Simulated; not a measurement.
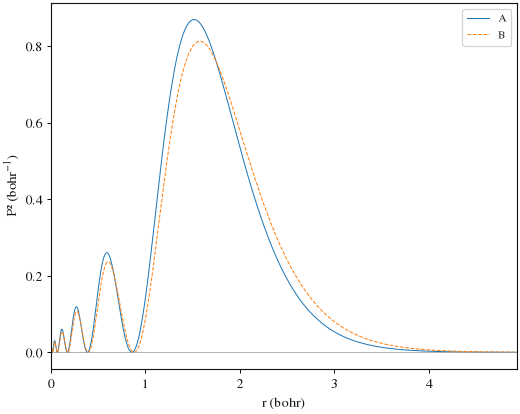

Two nuclei with the same 86 electrons, [Rn], were computed: Fr⁺; Ra²⁺. Method: scalar-relativistic Kohn-Sham, exchange-only LDA, spin-unpolarised, spherical densities, finite nucleus; computed with the in-house radial solver.

The plot shows P² of the 6s orbital in both runs (large components where relativistic).

**Assign A and B.**

A is Ra²⁺ (⟨r⟩ = 1.67 bohr, eigenvalue −46.0 eV); B is Fr⁺ (⟨r⟩ = 1.76 bohr, eigenvalue −32.6 eV). The larger nuclear charge pulls the orbital in.

Of two timed runs behind this, the shorter took 12 s of wall time and the longer 15 s, on one thread (processor not recorded).
